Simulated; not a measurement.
Structure (in its standard cell), the end point of a relaxation with the program, DFT, PAW plane waves, pbe; the starting structure was generated, so it need not be a known form of this composition:

```
Cl Cu Zn
1.0
    12.23160    0.00000    0.00000
     0.00000    7.55491    0.00000
     0.00000    0.00000    7.55740
Cl Cu Zn
16 4 8
Direct
  0.72574 0.00000 0.50000
  0.77426 0.00000 0.00000
  0.27426 0.00000 0.50000
  0.22574 0.00000 0.00000
  0.00000 0.70478 0.70435
  0.00000 0.79522 0.20435
  0.00000 0.29522 0.29565
  0.00000 0.20478 0.79565
  0.22574 0.50000 0.50000
  0.27426 0.50000 0.00000
  0.77426 0.50000 0.50000
  0.72574 0.50000 0.00000
  0.50000 0.20478 0.70435
  0.50000 0.29522 0.20435
  0.50000 0.79522 0.29565
  0.50000 0.70478 0.79565
  0.50000 0.00000 0.50000
  0.00000 0.00000 0.00000
  0.00000 0.50000 0.50000
  0.50000 0.50000 0.00000
  0.90138 0.00000 0.50000
  0.59862 0.00000 0.00000
  0.09862 0.00000 0.50000
  0.40138 0.00000 0.00000
  0.40138 0.50000 0.50000
  0.09862 0.50000 0.00000
  0.59862 0.50000 0.50000
  0.90138 0.50000 0.00000
```

What does the kinematic electron diffraction pattern along [001] look like at 200 kV (B = 0.5 Å²)?

Answer. The spots form a rectangular net whose two shortest vectors correspond to d = 6.12 Å and 3.78 Å, 90.0° apart. They are 2 0 0 and 0 2 0. The pattern has symmetry 2mm. The lattice centring (C) removes all reflections that break h + k = 2n; a glide plane extinguishes reflections such as 1 -1 0, 1 1 0, 3 -1 0; reflections such as 6 0 0 are allowed by the space group alone, but for these atoms absent or too weak to see.

Strongest reflections with d > 1.33 Å, one of each family (|F|² from tabulated Gaussian fits of the electron scattering factors, times a small damping for the curvature of the Ewald sphere):

| hkl | d (Å) | I (strongest = 100) |
| --- | --- | --- |
| 0 4 0 | 1.889 | 100 |
| 0 2 0 | 3.777 | 98 |
| 4 0 0 | 3.058 | 49 |
| 2 0 0 | 6.116 | 37 |
| 6 2 0 | 1.794 | 30 |
| 8 0 0 | 1.529 | 29 |

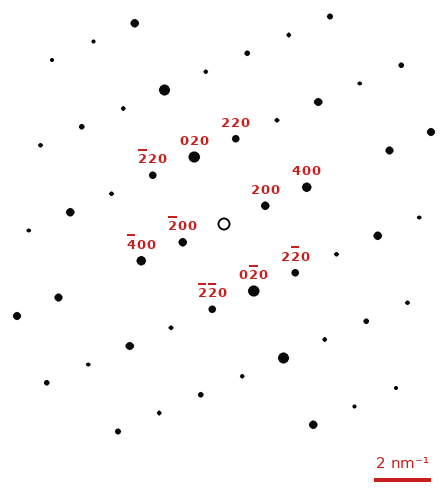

Calculated pattern, seen from the source side with [001] pointing towards the source.

Run time: the run behind this (14 atoms in its input) needed 5.6 min (wall time) on 2 threads of Intel Xeon 6975P-C (Granite Rapids), with a peak memory of 1.1 GiB. Command: `dft run input.yaml --threads 2 --pin off --max-ram 3584MiB --backend cpu --events-out ev --progress --plain --runs-dir out`. The host was shared with other jobs. The program was a development build.
